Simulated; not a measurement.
```sh
dft run in.yaml --threads 4 --pin off --events-out ev --progress --plain --max-ram 9574MiB
```

```yaml
crystal:
  periodic: [false, false, false]
  atoms:
    - {symbol: Al, position_ang: [-0.998557, 0.141681, 0.997180]}
    - {symbol: O, position_ang: [0.187951, 1.305168, 0.679661]}
    - {symbol: C, position_ang: [0.373074, 2.208337, -0.369152]}
    - {symbol: H, position_ang: [-0.846487, -0.667614, 2.342010]}
    - {symbol: H, position_ang: [-2.251624, 0.056003, 0.027828]}
    - {symbol: H, position_ang: [0.971091, -1.152049, -0.115562]}
    - {symbol: C, position_ang: [0.444942, -2.085781, -0.331352]}
    - {symbol: H, position_ang: [1.282762, 1.962169, -0.928882]}
    - {symbol: H, position_ang: [0.488801, 3.223603, 0.024808]}
    - {symbol: H, position_ang: [-0.467209, 2.213599, -1.076249]}
    - {symbol: H, position_ang: [0.589694, -2.783744, 0.491075]}
    - {symbol: H, position_ang: [-0.625913, -1.920833, -0.487998]}
    - {symbol: H, position_ang: [0.851474, -2.500639, -1.253367]}
basis:
  gaussian: {orbitals: def2-SVP}
hamiltonian: {xc: {name: wB97M-V}}
```

The computed structure is the end point of a PBE0-D4/def2-TZVP optimisation.

Describe the molecule in this file.

Formula C₂H₉AlO. Judged by distances it falls into 2 fragments: CH5AlO, CH4. This geometry has C1 symmetry. Coordination: 1 Al trigonal planar; 1 O bent; 2 C tetrahedral.

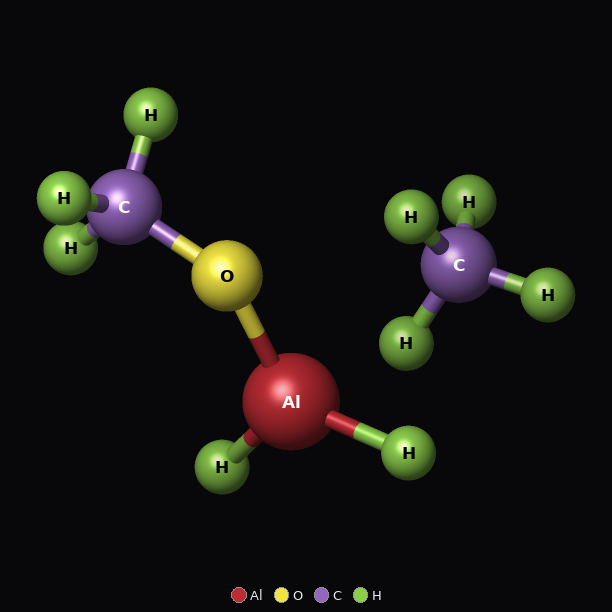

Timing: a run of the wB97M-V/def2-SVP calculation behind this (13 atoms in its input) took 6 s (wall time) on 4 threads of Arm Neoverse N1. The host was shared, so the time is rough. The program was a development build.
